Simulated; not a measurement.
# Ge2BiO2: from a guess to a relaxed structure, part 2 of 3

Where does this trial cell of Ge2BiO2 go when cell and atoms are let free?

DFT PBE, scalar-relativistic, plane waves, PAW. The steps go on from the part before.

## Step 3: Rough relaxation on the coarse mesh

File input.yaml:

```yaml
crystal:
  lattice:
    - [4.03092605, 0.0, 0.0]
    - [-2.01546303, 3.49088436, 0.0]
    - [0.0, 0.0, 6.94781618]
  atoms:
    - { symbol: Ge, position: [0.33333333, 0.66666667, 0.70986989] }
    - { symbol: Ge, position: [0.66666667, 0.33333333, 0.29013011] }
    - { symbol: Bi, position: [0.0, 0.0, 0.0] }
    - { symbol: O, position: [0.0, 0.0, 0.70417223] }
    - { symbol: O, position: [0.0, 0.0, 0.29582777] }
basis:
  ecutwfc: 420
kpoints:
  mp_grid: { grid: [6, 6, 4] }
hamiltonian:
  xc: pbe
scf:
  occupations: { method: gaussian, width: 0.1 }
  lower_state_search: "off"
output:
  forces: true
  stress: true
  eigenvalues: true
relax:
  adjacent_minimum: "off"
  f_tol: 0.04
  max_steps: 70
  cell: { stress_tol: 0.4 }
```

Started as:

```sh
$ dft run input.yaml --threads 1 --pin off --max-ram 2560MiB --backend cpu --events-out ev --progress --plain --runs-dir out
```

The log of the run:

```text
Warning: RAYON_NUM_THREADS=1 ignored (pool sized by the plan → 1); use --threads N
Engine: dft, x86_64-unknown-linux-gnu
Pseudopotentials: kind: paw
Pseudopotential: Ge, paw, valence charge 14, recommended cutoff 420 eV (normal), Ge.paw
Pseudopotential: Bi, paw, valence charge 15, recommended cutoff 420 eV (normal), Bi.paw
Pseudopotential: O, paw, valence charge 6, recommended cutoff 420 eV (normal), O.paw
Functional definition: PBE
  parameter kappa = 0.804
  parameter beta = 0.06672455060314922
  exchange = pbe_x(kappa = kappa, mu = beta*pi^2/3)
  correlation = pbe_c(beta = beta)
Crystal: 5 atoms, lattice volume = 97.766 Å³
Basis set: ecut = 420 eV, 1919 PW (Γ), exchange–correlation on 54×54×96 points (8 copies of the dense FFT grid, shifted against one another)
Bands: 33, of which v1, the nominal top of the filled ones, is band 28 counted from 1 (27 counted from 0)
Symmetry: 12 space group operations
Space group: P-3m1 (ITA 164), of the structure as read, at distance tolerance 4.6e-5 Å
k-points: 24 of 144
Non-local potential: Ge, projectors of the file, l = 0: 2, l = 1: 2, l = 2: 3, l = 3: 1
Non-local potential: Bi, projectors of the file, l = 0: 2, l = 1: 2, l = 2: 2, l = 3: 2
Non-local potential: O, projectors of the file, l = 0: 2, l = 1: 2, l = 2: 1
PAW form: soft (Blöchl's): semilocal exchange-correlation on the pseudo side does not see the compensation charge
PAW one-centre angular grid: Ge, 590 points (default); XC on 64 Gauss nodes
PAW one-centre angular grid: Bi, 590 points (default); XC on 64 Gauss nodes
PAW one-centre angular grid: O, 110 points (default); XC on 64 Gauss nodes
Initial density: superposition of atomic densities (neutral atoms: chi_scale 0, normalization atom), corrected by the library's trained network
Initial wavefunctions: pseudopotential atomic-orbital guess
Functional: x = pbe(κ = 0.804, μ = 0.2195149727645171), c = pbe(β = 0.06672455060314922)
SCF iter   1: F=—  HF=-22116.071712 eV  |F-HF|=—  |Δ(HF+E_count)|=         —  Δρ=8.42e-3  dr2=1.02e-1  ethr=1.77e-3  ⟨swp⟩=6.1  Hψ=3280  notcnv=0
preconditioner: auto → LDOS  [metal: Δε(μ)=0.032 eV  Ē_g=18.929 eV  σ=0.100 eV  W_gap=0.17  n_scr=22 (ndim 8)  ℏωp=27.9 eV  f_vac=0.027  D(μ)=2.26/eV (n_scr^D=22)  β→1.0]
SCF iter   2: F=—  HF=-22116.055004 eV  |F-HF|=—  |Δ(HF+E_count)|=   1.67e-2  Δρ=4.20e-3  dr2=1.52e-2  ethr=1.85e-4  ⟨swp⟩=2.0  Hψ=1375  notcnv=0  defer=29
SCF iter   3: F=—  HF=-22116.051530 eV  |F-HF|=—  |Δ(HF+E_count)|=   3.47e-3  Δρ=9.07e-4  dr2=1.21e-3  ethr=2.76e-5  ⟨swp⟩=2.0  Hψ=1420  notcnv=0  defer=29
SCF iter   4: F=—  HF=-22116.051262 eV  |F-HF|=—  |Δ(HF+E_count)|=   2.67e-4  Δρ=2.69e-4  dr2=1.10e-4  ethr=2.19e-6  ⟨swp⟩=2.0  Hψ=1414  notcnv=0  defer=29
SCF iter   5: F=—  HF=-22116.051253 eV  |F-HF|=—  |Δ(HF+E_count)|=   9.56e-6  Δρ=8.02e-5  dr2=7.31e-6  ethr=2.00e-7  ⟨swp⟩=2.0  Hψ=1420  notcnv=0  defer=29
SCF iter   6: F=—  HF=-22116.051317 eV  |F-HF|=—  |Δ(HF+E_count)|=   6.45e-5  Δρ=2.15e-5  dr2=6.84e-7  ethr=1.33e-8  ⟨swp⟩=2.0  Hψ=1420  notcnv=0  defer=29
SCF iter   7: F=-22116.051318 eV  HF=-22116.051318 eV  |F-HF|=4.65e-8  |Δ(HF+E_count)|=   5.54e-7  Δρ=7.88e-6  dr2=5.45e-8  ethr=1.82e-10  ⟨swp⟩=9.8  Hψ=3630  notcnv=0
SCF 1 converged in 7 iterations: F = -22116.051318 eV  dr2 = 5.45e-8
relax step   1: F+E_penalty+E_count = -22116.05131787 eV  Δ(F+E_penalty+E_count) = +0.000e0 eV  max|allowed force component| = 3.964e0 eV/Å  Δτ_max = 0.0000 Å  P = +10.433 GPa  Ω = 97.766 Å³  (7 SCF iters, dr2 threshold 1.00e-7 eV, accepted)
Crystal: 5 atoms, lattice volume = 101.077 Å³
Basis set: ecut = 420 eV, 1981 PW (Γ), exchange–correlation on 54×54×96 points (8 copies of the dense FFT grid, shifted against one another)
Initial density: handed on by an earlier stage of this run
Initial wavefunctions: those handed on with the density
iter 1 solved again at ethr=1.78e-4 eV; its pass at ethr=3.10e-3 eV (dr2=9.78e-2 eV) is discarded
SCF iter   1: F=—  HF=-22117.425185 eV  |F-HF|=—  |Δ(HF+E_count)|=         —  Δρ=1.27e-2  dr2=9.99e-2  ethr=1.78e-4  ⟨swp⟩=1.0  Hψ=4473  notcnv=0
preconditioner: auto → LDOS  [insulator: Δε(μ)=0.127 eV  Ē_g=18.774 eV  σ=0.100 eV  W_gap=0.55  n_scr=22 (ndim 8)  ℏωp=27.4 eV  f_vac=0.030  D(μ)=1.99/eV (n_scr^D=10)  ε∞_Penn≈3.1  β→1.0]
SCF iter   2: F=—  HF=-22117.425796 eV  |F-HF|=—  |Δ(HF+E_count)|=   6.11e-4  Δρ=8.59e-3  dr2=6.13e-2  ethr=1.78e-4  ⟨swp⟩=2.0  Hψ=1224  notcnv=0
SCF iter   3: F=—  HF=-22117.413401 eV  |F-HF|=—  |Δ(HF+E_count)|=   1.24e-2  Δρ=1.14e-3  dr2=9.21e-4  ethr=1.11e-4  ⟨swp⟩=2.0  Hψ=1260  notcnv=0  defer=8
SCF iter   4: F=—  HF=-22117.413386 eV  |F-HF|=—  |Δ(HF+E_count)|=   1.43e-5  Δρ=2.05e-4  dr2=4.14e-5  ethr=1.67e-6  ⟨swp⟩=2.0  Hψ=1154  notcnv=0  defer=8
SCF iter   5: F=—  HF=-22117.413313 eV  |F-HF|=—  |Δ(HF+E_count)|=   7.32e-5  Δρ=7.69e-5  dr2=4.67e-6  ethr=7.52e-8  ⟨swp⟩=2.0  Hψ=1420  notcnv=0  defer=8
SCF iter   6: F=—  HF=-22117.413312 eV  |F-HF|=—  |Δ(HF+E_count)|=   1.45e-6  Δρ=2.54e-5  dr2=5.52e-7  ethr=8.50e-9  ⟨swp⟩=2.0  Hψ=1401  notcnv=0  defer=8
SCF iter   7: F=-22117.413312 eV  HF=-22117.413312 eV  |F-HF|=2.45e-8  |Δ(HF+E_count)|=   2.69e-7  Δρ=6.04e-6  dr2=2.81e-8  ethr=9.09e-10  ⟨swp⟩=7.7  Hψ=3169  notcnv=0
SCF 2 converged in 7 iterations: F = -22117.413312 eV  dr2 = 2.81e-8
relax step   2: F+E_penalty+E_count = -22117.41331185 eV  Δ(F+E_penalty+E_count) = -1.362e0 eV  max|allowed force component| = 6.576e-1 eV/Å  Δτ_max = 0.1128 Å  P = +0.166 GPa  Ω = 101.077 Å³  energy of the carried Pulay correction = -5.178e-3 eV  (7 SCF iters, dr2 threshold 5.00e-7 eV, accepted)
Crystal: 5 atoms, lattice volume = 95.785 Å³
Basis set: ecut = 420 eV, 1873 PW (Γ), exchange–correlation on 54×54×96 points (8 copies of the dense FFT grid, shifted against one another)
iter 1 solved again at ethr=7.65e-5 eV; its pass at ethr=3.10e-3 eV (dr2=4.21e-2 eV) is discarded
SCF iter   1: F=—  HF=-22118.058088 eV  |F-HF|=—  |Δ(HF+E_count)|=         —  Δρ=6.84e-3  dr2=4.17e-2  ethr=7.65e-5  ⟨swp⟩=1.7  Hψ=4563  notcnv=0
preconditioner: auto → Resta (q_TF=auto, 2.487 Å⁻¹)  ε∞=3.2  [insulator: Δε(μ)=0.243 eV  Ē_g=19.126 eV  σ=0.100 eV  W_gap=0.77  n_scr=24 (ndim 8)  ℏωp=28.1 eV  f_vac=0.008  D(μ)=1.37/eV (n_scr^D=2)  ε∞_Penn≈3.2]
SCF iter   2: F=—  HF=-22118.052075 eV  |F-HF|=—  |Δ(HF+E_count)|=   6.01e-3  Δρ=3.36e-3  dr2=6.10e-3  ethr=7.58e-5  ⟨swp⟩=1.8  Hψ=1036  notcnv=0
SCF iter   3: F=—  HF=-22118.051458 eV  |F-HF|=—  |Δ(HF+E_count)|=   6.17e-4  Δρ=8.95e-4  dr2=8.50e-4  ethr=1.11e-5  ⟨swp⟩=2.4  Hψ=1291  notcnv=0
SCF iter   4: F=—  HF=-22118.051448 eV  |F-HF|=—  |Δ(HF+E_count)|=   1.06e-5  Δρ=2.32e-4  dr2=4.17e-5  ethr=1.55e-6  ⟨swp⟩=2.0  Hψ=1446  notcnv=0
SCF iter   5: F=—  HF=-22118.051505 eV  |F-HF|=—  |Δ(HF+E_count)|=   5.71e-5  Δρ=1.08e-4  dr2=7.62e-6  ethr=7.57e-8  ⟨swp⟩=2.0  Hψ=1415  notcnv=0
SCF iter   6: F=—  HF=-22118.051511 eV  |F-HF|=—  |Δ(HF+E_count)|=   5.98e-6  Δρ=2.78e-5  dr2=5.56e-7  ethr=1.39e-8  ⟨swp⟩=2.0  Hψ=1450  notcnv=0
SCF iter   7: F=-22118.051512 eV  HF=-22118.051512 eV  |F-HF|=2.27e-8  |Δ(HF+E_count)|=   8.09e-7  Δρ=5.15e-6  dr2=3.14e-8  ethr=9.09e-10  ⟨swp⟩=6.2  Hψ=3213  notcnv=0
SCF 3 converged in 7 iterations: F = -22118.051512 eV  dr2 = 3.14e-8
relax step   3: F+E_penalty+E_count = -22118.05151179 eV  Δ(F+E_penalty+E_count) = -6.382e-1 eV  max|allowed force component| = 5.995e-1 eV/Å  Δτ_max = 0.0764 Å  P = +1.679 GPa  Ω = 95.785 Å³  energy of the carried Pulay correction = +3.184e-3 eV  (7 SCF iters, dr2 threshold 5.00e-7 eV, accepted)
[... from here on, the SCF cycles and remarks between the steps are left out ...]
relax step   4: F+E_penalty+E_count = -22118.44797359 eV  Δ(F+E_penalty+E_count) = -3.965e-1 eV  max|allowed force component| = 2.879e-1 eV/Å  Δτ_max = 0.1968 Å  P = -1.584 GPa  Ω = 95.524 Å³  energy of the carried Pulay correction = +3.607e-3 eV  (7 SCF iters, dr2 threshold 5.00e-7 eV, accepted)
relax step   5: F+E_penalty+E_count = -22118.69982449 eV  Δ(F+E_penalty+E_count) = -2.519e-1 eV  max|allowed force component| = 3.189e-1 eV/Å  Δτ_max = 0.1955 Å  P = -0.187 GPa  Ω = 89.545 Å³  energy of the carried Pulay correction = +1.365e-2 eV  (8 SCF iters, dr2 threshold 5.00e-7 eV, accepted)
relax step   6: F+E_penalty+E_count = -22118.79423094 eV  Δ(F+E_penalty+E_count) = -9.441e-2 eV  max|allowed force component| = 1.031e-1 eV/Å  Δτ_max = 0.0764 Å  P = +0.296 GPa  Ω = 88.513 Å³  energy of the carried Pulay correction = +1.545e-2 eV  (8 SCF iters, dr2 threshold 5.00e-7 eV, accepted)
relax step   7: F+E_penalty+E_count = -22118.79477732 eV  Δ(F+E_penalty+E_count) = -5.464e-4 eV  max|allowed force component| = 9.580e-2 eV/Å  Δτ_max = 0.0161 Å  P = -0.204 GPa  Ω = 88.770 Å³  energy of the carried Pulay correction = +1.500e-2 eV  (6 SCF iters, dr2 threshold 5.00e-7 eV, accepted)
relax step   8: F+E_penalty+E_count = -22118.79566668 eV  Δ(F+E_penalty+E_count) = -8.894e-4 eV  max|allowed force component| = 3.882e-2 eV/Å  Δτ_max = 0.0077 Å  P = -0.003 GPa  Ω = 88.784 Å³  energy of the carried Pulay correction = +1.498e-2 eV  (6 SCF iters, dr2 threshold 5.00e-7 eV, accepted)
relax step   9: F+E_penalty+E_count = -22118.95954060 eV  Δ(F+E_penalty+E_count) = -1.639e-1 eV  max|allowed force component| = 9.219e-2 eV/Å  Δτ_max = 0.0000 Å  P = +1.970 GPa  Ω = 88.784 Å³  stress off target by 5.70e0 GPa  SCF on the basis re-selected at this cell (its energy is not comparable with the rows above)  (8 SCF iters)
relax step  10: F+E_penalty+E_count = -22119.04117674 eV  Δ(F+E_penalty+E_count) = -8.164e-2 eV  max|allowed force component| = 1.567e-1 eV/Å  Δτ_max = 0.0246 Å  P = +0.194 GPa  Ω = 90.822 Å³  energy of the carried Pulay correction = -3.838e-3 eV  (7 SCF iters, dr2 threshold 5.00e-7 eV, accepted)
relax step  11: F+E_penalty+E_count = -22119.05179227 eV  Δ(F+E_penalty+E_count) = -1.062e-2 eV  max|allowed force component| = 1.340e-1 eV/Å  Δτ_max = 0.0564 Å  P = +0.267 GPa  Ω = 91.198 Å³  energy of the carried Pulay correction = -4.686e-3 eV  (8 SCF iters, dr2 threshold 5.00e-7 eV, accepted)
relax step  12: F+E_penalty+E_count = -22119.05528764 eV  Δ(F+E_penalty+E_count) = -3.495e-3 eV  max|allowed force component| = 1.390e-2 eV/Å  Δτ_max = 0.0190 Å  P = -0.027 GPa  Ω = 91.483 Å³  energy of the carried Pulay correction = -5.127e-3 eV  (7 SCF iters, dr2 threshold 5.00e-7 eV, accepted)
relax step  13: F+E_penalty+E_count = -22119.06754812 eV  Δ(F+E_penalty+E_count) = -1.226e-2 eV  max|allowed force component| = 1.412e-2 eV/Å  Δτ_max = 0.0000 Å  P = +0.164 GPa  Ω = 91.483 Å³  stress off target by 5.01e-1 GPa  SCF on the basis re-selected at this cell (its energy is not comparable with the rows above)  (6 SCF iters)
relax step  14: F+E_penalty+E_count = -22119.06794599 eV  Δ(F+E_penalty+E_count) = -3.979e-4 eV  max|allowed force component| = 7.988e-3 eV/Å  Δτ_max = 0.0043 Å  P = +0.017 GPa  Ω = 91.712 Å³  energy of the carried Pulay correction = -4.401e-4 eV  (6 SCF iters, dr2 threshold 5.00e-7 eV, accepted)
iter 1 solved again at ethr=1.19e-7 eV; its pass at ethr=3.10e-3 eV (dr2=6.55e-5 eV) is discarded
SCF iter   1: F=—  HF=-22119.066834 eV  |F-HF|=—  |Δ(HF+E_count)|=         —  Δρ=3.83e-4  dr2=2.96e-6  ethr=1.19e-7  ⟨swp⟩=3.2  Hψ=5311  notcnv=0
preconditioner: auto → Resta (q_TF=auto, 2.505 Å⁻¹)  ε∞=3.2  [insulator: Δε(μ)=0.167 eV  Ē_g=19.448 eV  σ=0.100 eV  W_gap=0.53  n_scr=24 (ndim 8)  ℏωp=28.8 eV  f_vac=0.008  D(μ)=4.36/eV (n_scr^D=38)  ε∞_Penn≈3.2]
SCF iter   2: F=—  HF=-22119.068035 eV  |F-HF|=—  |Δ(HF+E_count)|=   1.20e-3  Δρ=1.93e-4  dr2=7.47e-7  ethr=5.38e-9  ⟨swp⟩=2.0  Hψ=1175  notcnv=0
SCF iter   3: F=—  HF=-22119.068460 eV  |F-HF|=—  |Δ(HF+E_count)|=   4.25e-4  Δρ=1.03e-5  dr2=6.30e-8  ethr=1.36e-9  ⟨swp⟩=2.0  Hψ=1031  notcnv=0
iter 4 did not close the SCF: its close was put off for the readings that it lacked (scf_convergence_deferred on its scf_iter line)
SCF iter   4: F=-22119.068461 eV  HF=-22119.068461 eV  |F-HF|=1.34e-8  |Δ(HF+E_count)|=   9.94e-7  Δρ=1.71e-6  dr2=2.53e-9  ethr=1.15e-10  ⟨swp⟩=2.7  Hψ=1410  notcnv=0
iter 5 did not close the SCF: its close was put off for the readings that it lacked (scf_convergence_deferred on its scf_iter line)
SCF iter   5: F=-22119.068461 eV  HF=-22119.068461 eV  |F-HF|=2.22e-10  |Δ(HF+E_count)|=   1.49e-8  Δρ=4.41e-7  dr2=2.41e-10  ethr=4.60e-12  ⟨swp⟩=2.2  Hψ=1333  notcnv=0
SCF iter   6: F=-22119.068461 eV  HF=-22119.068461 eV  |F-HF|=0.00e0  |Δ(HF+E_count)|=  2.51e-10  Δρ=2.02e-7  dr2=4.68e-11  ethr=1.00e-12  ⟨swp⟩=1.5  Hψ=2430  notcnv=0
SCF 15 converged in 6 iterations: F = -22119.068461 eV  dr2 = 4.68e-11
relax step  15: F+E_penalty+E_count = -22119.06846087 eV  Δ(F+E_penalty+E_count) = -5.149e-4 eV  max|allowed force component| = 8.134e-3 eV/Å  Δτ_max = 0.0000 Å  P = +0.018 GPa  Ω = 91.712 Å³  stress off target by 1.25e-1 GPa  SCF on the basis re-selected at this cell (its energy is not comparable with the rows above)  (6 SCF iters)
basis re-selected at this cell: Δ(F+E_penalty+E_count) = -5.149e-4 eV, ΔP = +0.002 GPa vs the last step (what re-selecting the basis moved, of the pressure what is left beyond the Pulay correction that the steps carried, after the strain that the cell walked since its last selection, with what the two solves' SCF thresholds leave and, on support functions, any second-order correction that the steps lacked; it is no measure of the basis error at this ecutwfc). This SCF's stress stands 1.25e-1 GPa from its target on what of the cell is left free (relax.cell.stress_tol is 4.00e-1 GPa) and its largest allowed force component is 8.13e-3 eV/Å (relax.f_tol is 4.00e-2 eV/Å): within both
SCF converged after 6 iterations
Free energy (F): -22119.068461 eV
Harris-Foulkes:  -22119.068461 eV  (|F-HF|=0.00e0)
Internal energy: -22119.046641 eV  (E = F + TS)
E sigma→0 (E₀):  -22119.057551 eV
Entropy (-TS):   -0.021820 eV (-4.364 meV/atom)
Fermi energy:    10.001118 eV
--- Per-component energies (eV) ---
  E_band       = -391.795071
  E_kinetic    = 867.192341
  E_local      = -6992.903173  (includes V_loc(G=0)·N_el)
  E_nonlocal   = 1486.353819
  E_hartree    = 2836.624569
  E_xc         = -448.879189
  E_vxc        = -459.746727  (∫ρ·V_xc dr)
  E_paw        = -15008.907135  (= ΣΔE_a)
  E_vpaw       = -965.945220  (= ΣTr[D̂ρ^β])
  E_aug_tail   = 0.004692  (compensation charges beyond the density's cutoff)
  E_ewald      = -4858.532564
  E_smearing   = -0.021820  (= −TS)
  E_closure    = 0.000000  (closes the sum)
  Σ components = -22119.068461   (vs F -22119.068461, Δ=0.00e0)
--- Forces (eV/Å), atoms counted from 1 ---
  atom   1  Ge     0.00000000    -0.00000000     0.00087852
  atom   2  Ge    -0.00000000     0.00000000    -0.00087852
  atom   3  Bi     0.00000000    -0.00000000     0.00000000
  atom   4  O      0.00000000     0.00000000    -0.00813374
  atom   5  O      0.00000000     0.00000000     0.00813374
  max |Σ_I F_I| component: 7.40e-17 eV/Å
--- Stress (GPa, compression-positive) ---
       -0.034919       0.000000       0.000000
        0.000000      -0.034919       0.000000
        0.000000       0.000000       0.124566
  P = ⅓ Tr σ = 0.0182 GPa (0.182 kbar)
--- Band table (eV; the first three rows and the last of 24) ---
  k-point 0: bands = ["-15.5905", "-15.5905", "-15.5883", "-15.5883", "-15.5334", "-15.5235", "-15.5229", "-15.5229", "-15.5033", "-15.5033", "-13.3972", "-13.2160", "-13.2160", "-13.1775", "-13.1775", "-10.1137", "-10.0512", "-2.7303", "0.2749", "2.8068", "5.1869", "5.1869", "5.2418", "5.2418", "5.4095", "6.6841", "9.3038", "10.8003", "13.7144", "13.7144", "14.2325", "14.9058", "14.9058"]
  k-point 1: bands = ["-15.5905", "-15.5905", "-15.5883", "-15.5883", "-15.5334", "-15.5235", "-15.5229", "-15.5229", "-15.5033", "-15.5033", "-13.3970", "-13.2160", "-13.2160", "-13.1775", "-13.1775", "-10.1261", "-10.0392", "-2.7057", "0.1565", "3.0425", "5.1460", "5.1948", "5.1948", "5.2338", "5.2338", "6.8495", "9.2136", "10.9182", "13.7068", "13.7068", "13.9545", "14.9681", "14.9681"]
  k-point 2: bands = ["-15.5905", "-15.5905", "-15.5883", "-15.5883", "-15.5334", "-15.5235", "-15.5229", "-15.5229", "-15.5033", "-15.5033", "-13.3969", "-13.2160", "-13.2160", "-13.1775", "-13.1775", "-10.1359", "-10.0300", "-2.6801", "0.0475", "3.3097", "4.8696", "5.2110", "5.2110", "5.2174", "5.2174", "6.9899", "9.1261", "11.0394", "13.6951", "13.6994", "13.6994", "15.0749", "15.0749"]
  k-point 23: bands = ["-15.6269", "-15.6132", "-15.5685", "-15.5685", "-15.5454", "-15.5287", "-15.5287", "-15.5133", "-15.4915", "-15.4915", "-13.2860", "-13.2717", "-13.2717", "-13.0937", "-13.0937", "-9.3959", "-9.3262", "0.1156", "0.5671", "0.5671", "3.0778", "3.0778", "4.1269", "5.8212", "6.9871", "6.9871", "7.5122", "7.5122", "10.6570", "11.7473", "11.7473", "13.8748", "14.1903"]
--- Relaxed structure (12 steps of the walk, 12 accepted, 3 SCFs on fresh bases) ---
  F+E_penalty+E_count = -22119.06846087 eV   max|allowed force component| = 8.134e-3 eV/Å   (the final SCF, on the basis selected at the relaxed cell)
  cell:  # Å, volume = 91.7124 Å³
    - [3.4241227841853514, 2.452188642899732e-9, 1.9311625567907982e-17]
    - [-1.7120613942163332, 2.965377315555521, 1.5969579987265633e-26]
    - [3.3286054585100976e-17, 1.921771263853624e-17, 9.032305754242524]
  atoms:
    - { symbol: Ge, position: [0.33333333333333337, 0.6666666666666667, 0.6335918448483934] }
    - { symbol: Ge, position: [0.6666666666666666, 0.33333333333333337, 0.36640815515160674] }
    - { symbol: Bi, position: [9.356721858068983e-34, 1.9470503851900666e-34, -1.6104292529009319e-18] }
    - { symbol: O, position: [1.16305348182201e-18, 5.815267416323351e-19, 0.719962801681727] }
    - { symbol: O, position: [-1.1630534818220093e-18, -5.815267416323347e-19, 0.28003719831827273] }
```

It took 2.3 min on 1 thread of Intel Xeon at 2.50GHz (Skylake/Cascade Lake), shared host; peak memory 0.43 GiB.

Relaxation path:

| step | energy from step 1 (eV/cell) | largest force component (eV/Å) | pressure (GPa) | volume (Å³) |
| --- | --- | --- | --- | --- |
| 1 | 0.0000 | 3.9636 | 10.43 | 97.77 |
| 2 | -1.3620 | 0.6576 | 0.17 | 101.08 |
| 3 | -2.0002 | 0.5995 | 1.68 | 95.78 |
| 4 | -2.3967 | 0.2879 | -1.58 | 95.52 |
| 5 | -2.6485 | 0.3189 | -0.19 | 89.54 |
| 6 | -2.7429 | 0.1031 | 0.30 | 88.51 |
| 7 | -2.7435 | 0.0958 | -0.20 | 88.77 |
| 8 | -2.7443 | 0.0388 | 0.00 | 88.78 |
| 9 | -2.9082 | 0.0922 | 1.97 | 88.78 |
| 10 | -2.9899 | 0.1567 | 0.19 | 90.82 |
| 11 | -3.0005 | 0.1340 | 0.27 | 91.20 |
| 12 | -3.0040 | 0.0139 | -0.03 | 91.48 |
| 13 | -3.0162 | 0.0141 | 0.16 | 91.48 |
| 14 | -3.0166 | 0.0080 | 0.02 | 91.71 |
| 15 | -3.0171 | 0.0081 | 0.02 | 91.71 |

Step 1 is the start. Steps 9, 13, 15 each repeat the geometry before them on a plane-wave basis chosen anew, so the energy can jump there without any move.

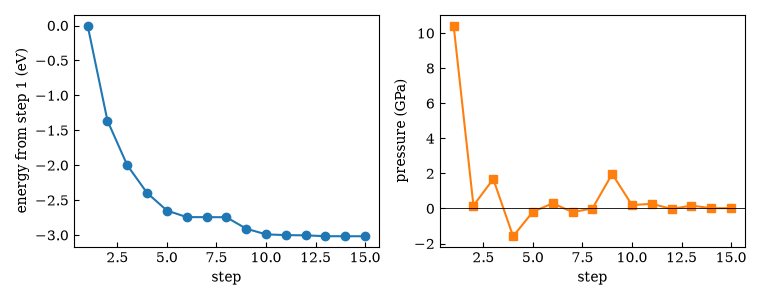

Energy and pressure along the relaxation.

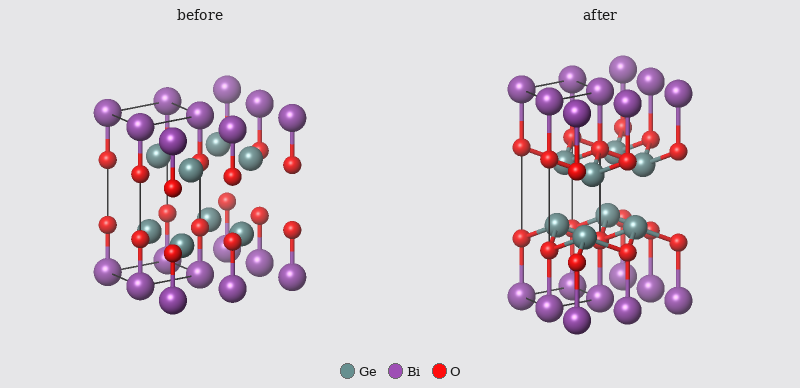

Before and after, at one scale.

|  | before | after | change |
| --- | --- | --- | --- |
| a (Å) | 4.031 | 3.424 | -15.1 % |
| b (Å) | 4.031 | 3.424 | -15.1 % |
| c (Å) | 6.948 | 9.032 | +30.0 % |
| volume (Å³/atom) | 19.55 | 18.34 | -6.2 % |
| shortest distance (Å) | 2.055 | 2.125 | +3.4 % |
| space group (0.01 Å) | P-3m1 | P-3m1 | same |

The run keeps the 12 symmetry operations of the start, so it could not have lowered the symmetry.

(Continued in part 3 of 3.)
